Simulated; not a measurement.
## Lattice dynamics of Sr2PH (built on the sites of a database entry of Sr2HN)

Aim: the vibrations of Sr2PH (built on the sites of a database entry of Sr2HN), their spectra, and whether the structure is stable.

Method: DFT PBEsol, scalar-relativistic, plane waves, PAW.

The structure was built from a prototype and need not be the compound's stable phase.

## 1. Starting point

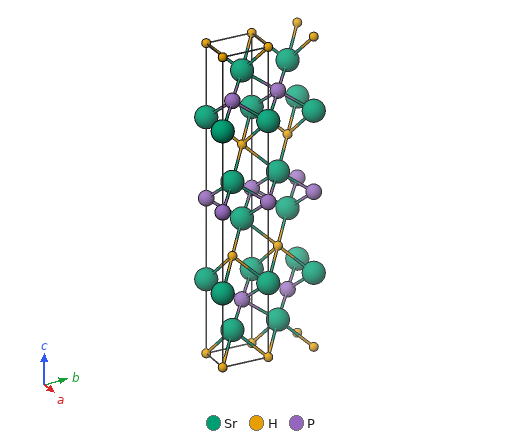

Start, viewed slightly off an axis; strontium teal, hydrogen orange, phosphorus purple. 1×2×1 cells are drawn. This picture shows the conventional cell, with its axes. Bonds to atoms that aren't drawn are left out. Some periodic images of atoms are drawn too.

Coordinates:

```cif
data_structure
_symmetry_space_group_name_H-M 'P 1'
_symmetry_Int_Tables_number 1
_cell_length_a 6.7752
_cell_length_b 6.7752
_cell_length_c 6.7752
_cell_angle_alpha 33.192
_cell_angle_beta 33.192
_cell_angle_gamma 33.192
_cell_volume 82.97
loop_
_atom_site_label
_atom_site_type_symbol
_atom_site_fract_x
_atom_site_fract_y
_atom_site_fract_z
_atom_site_occupancy
Sr1 Sr 0.76126 0.76126 0.76126 1
Sr2 Sr 0.23874 0.23874 0.23874 1
H3 H 0.00000 0.00000 0.00000 1
P4 P 0.50000 0.50000 0.50000 1
```

## 2. Rough relaxation

A rough relaxation comes first, because large forces or stress need no tight tolerances yet.

Input file input.yaml:

```yaml
crystal:
  lattice:
    - [1.93514, 1.11725, 6.39609]
    - [-1.93514, 1.11725, 6.39609]
    - [0.0, -2.2345, 6.39609]
  atoms:
    - { symbol: Sr, position: [0.76125588, 0.76125588, 0.76125588] }
    - { symbol: Sr, position: [0.23874412, 0.23874412, 0.23874412] }
    - { symbol: H, position: [0.0, 0.0, 0.0] }
    - { symbol: P, position: [0.5, 0.5, 0.5] }
kpoints:
  mp_grid: { grid: [6, 6, 6] }
hamiltonian:
  xc: pbesol
scf:
  occupations: { method: gaussian, width: 0.1 }
output:
  forces: true
  stress: true
  eigenvalues: true
relax:
  adjacent_minimum: "off"
  f_tol: 0.05
  max_steps: 80
  cell: { stress_tol: 0.5 }
```

The run is started by

```bash
dft run input.yaml --threads 8 --pin off --max-ram 14336MiB --backend cpu --events-out ev --progress --plain --runs-dir out
```

Numbers of over 12 decimals in the logs are rounded to 6 here.

The program printed:

```text
The last accepted step is kept in <dir> (removed where the run ends without a failure and the disk answers)
[...]
cell:  # Å, volume = 102.0725 Å³
    - [2.160676, 1.247467, 6.311593]
    - [-2.160676, 1.247467, 6.311593]
    - [0, -2.494934, 6.311593]
  atoms:
    - { symbol: Sr, position: [0.751243, 0.751243, 0.751243] }
    - { symbol: Sr, position: [0.248757, 0.248757, 0.248757] }
    - { symbol: H, position: [0, 0, 0] }
    - { symbol: P, position: [0.500000, 0.500000, 0.5] }
[key lines of the parts left out:]
SCF converged after 5 iterations
Free energy (F): -7743.355714 eV
Fermi energy:    6.324893 eV
P = ⅓ Tr σ = 0.0796 GPa (0.796 kbar)
```

It took 1.6 s on 8 threads of AMD EPYC 9R45, shared host; peak memory 0.53 GiB.

Relaxation path:

```
step  energy less that of the first step (eV)  largest force component (eV/Å)  pressure (GPa)  volume (Å³)
   1                                   0.0000                          3.9640           22.40        82.97
   2                                  -1.4689                          0.4338            6.78        90.42
   3                                  -1.7499                          0.3110            2.46        98.58
   4                                  -1.8096                          0.1049            0.34       102.17
   5                                  -1.8146                          0.0308           -0.02       102.07
  6*                                  -1.8243                          0.0298            0.08       102.07
```

Relaxation steps marked * repeat the geometry before them on a plane-wave basis chosen anew for their cell, so energy and pressure can jump there.

The run keeps the 12 symmetry operations that it works with, so distortions that break them were not tested.

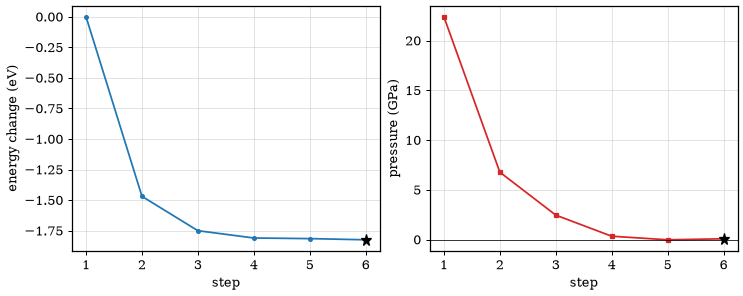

Energy and pressure along the relaxation. Stars mark steps on a basis chosen anew.

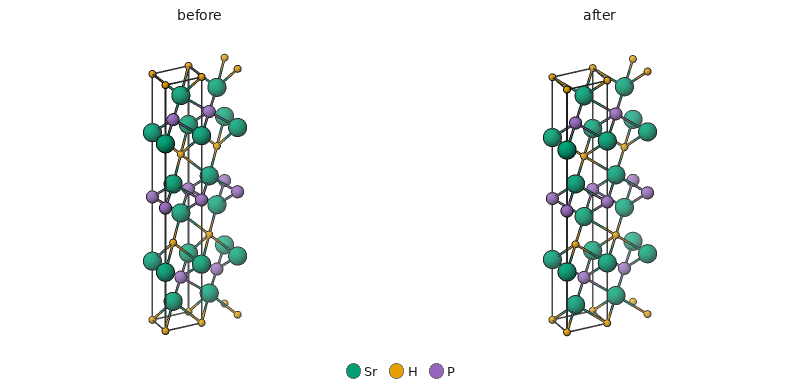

Before and after, at one scale. Bonds to atoms that aren't drawn are left out.

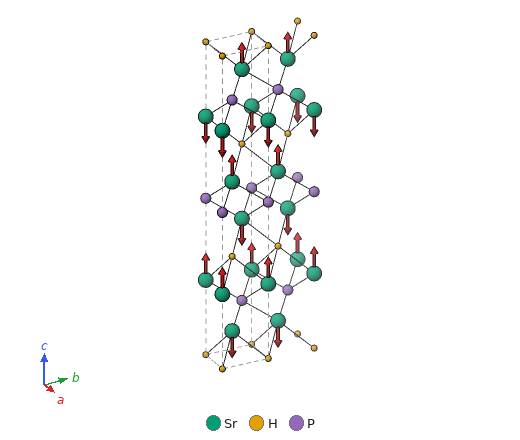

Displacements in the relaxation, exaggerated, measured against the changing cell; the longest in the cell stands for 0.19 Å. Bonds to atoms that aren't drawn are left out. 1×2×1 conventional cells are drawn. Some periodic images of atoms are drawn too.

```
conventional cell, symmetrised  before   after   change
                         a (Å)   3.870   4.321  +11.7 %
                         b (Å)   3.870   4.321  +11.7 %
                         c (Å)  19.188  18.935   -1.3 %
              volume (Å³/atom)   20.74   25.52  +23.0 %
```

The atoms that moved most (Å, as changes of fractional coordinates times the final cell):

```
atom     dx     dy      dz  length
 Sr1  0.000  0.000  -0.190   0.190
 Sr2  0.000  0.000   0.190   0.190
```

Final coordinates:

```cif
data_structure
_symmetry_space_group_name_H-M 'P 1'
_symmetry_Int_Tables_number 1
_cell_length_a 6.7868
_cell_length_b 6.7868
_cell_length_c 6.7868
_cell_angle_alpha 37.128
_cell_angle_beta 37.128
_cell_angle_gamma 37.128
_cell_volume 102.07
loop_
_atom_site_label
_atom_site_type_symbol
_atom_site_fract_x
_atom_site_fract_y
_atom_site_fract_z
_atom_site_occupancy
Sr1 Sr 0.75124 0.75124 0.75124 1
Sr2 Sr 0.24876 0.24876 0.24876 1
H3 H 0.00000 0.00000 0.00000 1
P4 P 0.50000 0.50000 0.50000 1
```

This step gave:

```yaml
pressure: 0.07959 GPa
gap_on_the_k_mesh: 1.263 eV
volume_per_atom: 25.52 Å³
direct_gap_on_mesh: 1.331 eV
```

In this step the volume went from 20.74 to 25.52 Å³/atom.

## 3. Bringing the structure to rest

The cell and atoms are relaxed, since residual forces and stress would shift the frequencies.

Input file input.yaml:

```yaml
crystal:
  lattice:
    - [2.1606758602, 1.2474667895, 6.3115925117]
    - [-2.1606758602, 1.2474667895, 6.3115925117]
    - [0.0, -2.4949335791, 6.3115925117]
  atoms:
    - { symbol: Sr, position: [0.7512425809, 0.7512425809, 0.7512425809] }
    - { symbol: Sr, position: [0.2487574191, 0.2487574191, 0.2487574191] }
    - { symbol: H, position: [0.0, 0.0, 0.0] }
    - { symbol: P, position: [0.5, 0.5, 0.5] }
kpoints:
  mp_grid: { grid: [6, 6, 6] }
hamiltonian:
  xc: pbesol
scf:
  occupations: { method: gaussian, width: 0.02 }
output:
  forces: true
  stress: true
  eigenvalues: true
relax:
  adjacent_minimum: "off"
  f_tol: 0.005
  max_steps: 80
  cell: { stress_tol: 0.05 }
```

The program printed:

```text
[...]
Crystal: 4 atoms, lattice volume = 102.073 Å³
Basis set: ecut = 420 eV, 1995 PW (Γ), FFT grids on a1−a3, a2−a3, a3, exchange–correlation on 60×60×96 points (8 copies of the dense FFT grid, shifted against one another)
Bands: 17, of which v1, the nominal top of the filled ones, is band 13 counted from 1 (12 counted from 0)
Symmetry: 12 space group operations
[...]
--- Relaxed structure (5 steps of the walk, 5 accepted, 1 SCFs on fresh bases) ---
[...]
cell:  # Å, volume = 101.5881 Å³
    - [2.168613, 1.252049, 6.235743]
    - [-2.168613, 1.252049, 6.235743]
    - [0, -2.504098, 6.235743]
  atoms:
    - { symbol: Sr, position: [0.750567, 0.750567, 0.750567] }
    - { symbol: Sr, position: [0.249433, 0.249433, 0.249433] }
    - { symbol: H, position: [0, 0, 0] }
    - { symbol: P, position: [0.500000, 0.500000, 0.500000] }
[key lines of the parts left out:]
SCF converged after 5 iterations
Free energy (F): -7743.356796 eV
Fermi energy:    6.361724 eV
P = ⅓ Tr σ = -0.0116 GPa (-0.116 kbar)
```

Run time: 1.8 s. Hardware: 8 threads; peak memory 0.53 GiB.

Relaxation path:

```
step  energy less that of the first step (eV)  largest force component (eV/Å)  pressure (GPa)  volume (Å³)
   1                                   0.0000                          0.0299            0.08       102.07
   2                                  -0.0002                          0.0652           -0.18       102.02
   3                                  -0.0009                          0.0083           -0.08       101.95
   4                                  -0.0011                          0.0025           -0.04       101.77
   5                                  -0.0011                          0.0028           -0.01       101.59
  6*                                  -0.0011                          0.0028           -0.01       101.59
```

Relaxation steps marked * repeat the geometry before them on a plane-wave basis chosen anew for their cell, so energy and pressure can jump there.

The run keeps the 12 symmetry operations that it works with, so distortions that break them were not tested.

```
conventional cell, symmetrised  before   after  change
                         a (Å)   4.321   4.337  +0.4 %
                         b (Å)   4.321   4.337  +0.4 %
                         c (Å)  18.935  18.707  -1.2 %
              volume (Å³/atom)   25.52   25.40  -0.5 %
```

The atoms that moved most (Å, as changes of fractional coordinates times the final cell):

```
atom     dx     dy      dz  length
 Sr1  0.000  0.000  -0.013   0.013
 Sr2  0.000  0.000   0.013   0.013
```

Final coordinates:

```xyz
4
Lattice="2.1686 1.2520 6.2357 -2.1686 1.2520 6.2357 0.0000 -2.5041 6.2357" Properties=species:S:1:pos:R:3 pbc="T T T"
Sr    0.0000    0.0000   14.0410
Sr    0.0000    0.0000    4.6662
H     0.0000    0.0000    0.0000
P     0.0000    0.0000    9.3536
```

Numbers from this step:

* pressure: -0.01164 GPa
* gap on the k-mesh: 1.296 eV
* volume per atom: 25.40 Å³
* direct gap on mesh: 1.360 eV

In this step the volume went from 25.52 to 25.40 Å³/atom.

## 4. Tight relaxation, k-mesh 6×6×6

Phonons need a cell at rest on their own settings, so the relaxation is repeated with tight tolerances on forces and stress on the k mesh and occupations of the first response run.

Input file input.yaml:

```yaml
crystal:
  lattice:
    - [2.1686127525, 1.2520491564, 6.2357425031]
    - [-2.1686127525, 1.2520491564, 6.2357425031]
    - [0.0, -2.5040983129, 6.2357425031]
  atoms:
    - { symbol: Sr, position: [0.7505671871, 0.7505671871, 0.7505671871] }
    - { symbol: Sr, position: [0.2494328129, 0.2494328129, 0.2494328129] }
    - { symbol: H, position: [0.0, 0.0, 0.0] }
    - { symbol: P, position: [0.5, 0.5, 0.5] }
kpoints:
  mp_grid: { grid: [6, 6, 6] }
hamiltonian:
  xc: pbesol
scf:
  occupations: { method: fixed }
output:
  forces: true
  stress: true
  eigenvalues: true
relax:
  adjacent_minimum: "off"
  f_tol: 0.001
  max_steps: 60
  cell: { stress_tol: 0.01 }
```

The program printed:

```text
[...]
Crystal: 4 atoms, lattice volume = 101.588 Å³
Basis set: ecut = 420 eV, 2019 PW (Γ), FFT grids on a1−a3, a2−a3, a3, exchange–correlation on 60×60×90 points (8 copies of the dense FFT grid, shifted against one another)
Bands: 17, of which v1, the nominal top of the filled ones, is band 13 counted from 1 (12 counted from 0)
Symmetry: 12 space group operations
[...]
--- Relaxed structure (3 steps of the walk, 2 accepted, 1 SCFs on fresh bases) ---
[...]
cell:  # Å, volume = 101.5409 Å³
    - [2.168316, 1.251878, 6.234552]
    - [-2.168316, 1.251878, 6.234552]
    - [0, -2.503755, 6.234552]
  atoms:
    - { symbol: Sr, position: [0.750525, 0.750525, 0.750525] }
    - { symbol: Sr, position: [0.249475, 0.249475, 0.249475] }
    - { symbol: H, position: [0, 0, 0] }
    - { symbol: P, position: [0.5, 0.5, 0.500000] }
[key lines of the parts left out:]
SCF converged after 7 iterations
Free energy (F): -7743.356797 eV
Fermi energy:    5.719511 eV
P = ⅓ Tr σ = -0.0064 GPa (-0.064 kbar)
```

The job ended after 1.2 s (8 threads; peak memory 0.54 GiB; 6.9 s of CPU time).

Little changed from the start: no atom moved by 0.005 Å and no cell edge by 0.1 %.

This step gave:

* pressure: -0.006352 GPa
* gap on the k-mesh: 1.294 eV
* volume per atom: 25.39 Å³
* direct gap on mesh: 1.358 eV

The largest force component left is 0.67 meV/Å and the pressure is -0.006 GPa, within the tolerances set. The cell now holds 25.39 Å³/atom.

## 5. A first phonon run

The phonons are first tried on the mesh that the gap suggested.

Input file input.yaml:

```yaml
crystal:
  lattice:
    - [2.1683156486, 1.2518776234, 6.2345520272]
    - [-2.1683156486, 1.2518776234, 6.2345520272]
    - [0.0, -2.5037552468, 6.2345520272]
  atoms:
    - { symbol: Sr, position: [0.7505252743, 0.7505252743, 0.7505252743] }
    - { symbol: Sr, position: [0.2494747257, 0.2494747257, 0.2494747257] }
    - { symbol: H, position: [0.0, 0.0, 0.0] }
    - { symbol: P, position: [0.5, 0.5, 0.5] }
kpoints:
  mp_grid: { grid: [6, 6, 6] }
hamiltonian:
  xc: pbesol
scf:
  occupations: { method: fixed }
output:
  eigenvalues: true
phonons:
  method: dfpt
  dielectric: true
  rigid_motions: translations
  raman: true
```

The program printed:

```text
[...]
Crystal: 4 atoms, lattice volume = 101.541 Å³
Basis set: ecut = 420 eV, 2019 PW (Γ), exchange–correlation on 90×90×90 points (8 copies of the dense FFT grid, shifted against one another)
Bands: 17, of which v1, the nominal top of the filled ones, is band 13 counted from 1 (12 counted from 0)
Symmetry: 12 space group operations
k-points: 68 of 216 (irreducible under 2 space group operations, time reversal used)
[...]
ω (cm⁻¹)  modes    IR ((D/Å)²/amu)  static Raman (Å⁴/amu)  depolarisation
        107.67      2             0.0000                22.6276           0.750
        158.68      1             0.0000               706.6322           0.031
        206.16      2            56.9312                 0.0000               —
        273.00      1             6.1585                 0.0000               —
        321.61      2            45.5417                 0.0000               —
        669.34      1            46.0222                 0.0000               —
[key lines of the parts left out:]
SCF converged after 8 iterations
Free energy (F): -7743.356797 eV
Fermi energy:    5.719514 eV
```

Run time: 53 s. Hardware: 8 threads; peak memory 2 GiB.

Numbers from this step:

```
sum-rule residual before enforcement                    : 2.45e-4 eV/Å²
miss of the charge sum rule                             : 0.001003 e
estimated error of the dielectric tensor                : 0.01976
estimated error of the Born charges                     : 0.01346 e
point group                                             : -3m
highest optical mode at the zone centre (no LO-TO term) : 561.5 cm⁻¹
lowest optical zone-centre mode                         : 107.7 cm⁻¹
mean high-frequency dielectric constant                 : 6.745
largest Born charge (third of the trace)                : -3.127 e
mean static dielectric constant                         : 22.27
top of the zone-centre spectrum with the field          : 669.3 cm⁻¹
```

The highest optical mode at Γ without the field comes at 561.5 cm⁻¹, but the log warns of the mesh: “the force constants stand on the 6×6×6 k-mesh, whose period is 13.52 times the interband length at k = (0.0000, -0.5000, -0.5000), direct gap 1.727 eV, under 14: take them and everything formed from them as unconverged”.

## 6. Relaxing to small forces for the phonons, k-mesh 9×9×9

The k mesh is raised to 9×9×9 since a zone-centre run on the first mesh warned that it was too coarse for the force constants, and the cell is relaxed again on it.

input.yaml, the sections that differ from step 5:

```yaml
kpoints:
  mp_grid: { grid: [9, 9, 9] }
output:
  forces: true
  stress: true
  eigenvalues: true
relax:
  adjacent_minimum: "off"
  f_tol: 0.001
  max_steps: 60
  cell: { stress_tol: 0.01 }
# crystal, hamiltonian, scf: as in step 5
# phonons: removed
```

The program printed:

```text
[...]
Crystal: 4 atoms, lattice volume = 101.541 Å³
Basis set: ecut = 420 eV, 2019 PW (Γ), FFT grids on a1−a3, a2−a3, a3, exchange–correlation on 60×60×90 points (8 copies of the dense FFT grid, shifted against one another)
Bands: 17, of which v1, the nominal top of the filled ones, is band 13 counted from 1 (12 counted from 0)
Symmetry: 12 space group operations
[...]
--- Relaxed structure (1 steps of the walk, 1 accepted, 1 SCFs on fresh bases) ---
[...]
cell:  # Å, volume = 101.5409 Å³
    - [2.168316, 1.251878, 6.2345520272]
    - [-2.168316, 1.251878, 6.2345520272]
    - [0.0, -2.503755, 6.2345520272]
  atoms:
    - { symbol: Sr, position: [0.750525, 0.750525, 0.750525] }
    - { symbol: Sr, position: [0.249475, 0.249475, 0.249475] }
    - { symbol: H, position: [0.0, 0.0, 0.0] }
    - { symbol: P, position: [0.500000, 0.500000, 0.500000] }
[key lines of the parts left out:]
SCF converged after 7 iterations
Free energy (F): -7743.356913 eV
Fermi energy:    5.715910 eV
P = ⅓ Tr σ = -0.0063 GPa (-0.063 kbar)
```

It took 1.2 s on 8 threads; peak memory 0.6 GiB.

Little changed from the start: no atom moved by 0.005 Å and no cell edge by 0.1 %.

Numbers from this step:

- pressure: -0.006251 GPa
- gap on the k-mesh: 1.368 eV
- direct gap on mesh: 1.429 eV

The largest force component left is 0.37 meV/Å and the pressure is -0.006 GPa, within the tolerances set. The cell now holds 25.39 Å³/atom.

[end of part 1 of 3]

[Logs are printed without paths, hosts, clocks, repeated set-up lines and the standing remarks that a program may print on its own settings, such as how far it seeks lower states.]

[Hosts, paths, dates, database ids (printed as entryN), source tags and the programs' standing remarks are cut or masked in the printed files.]
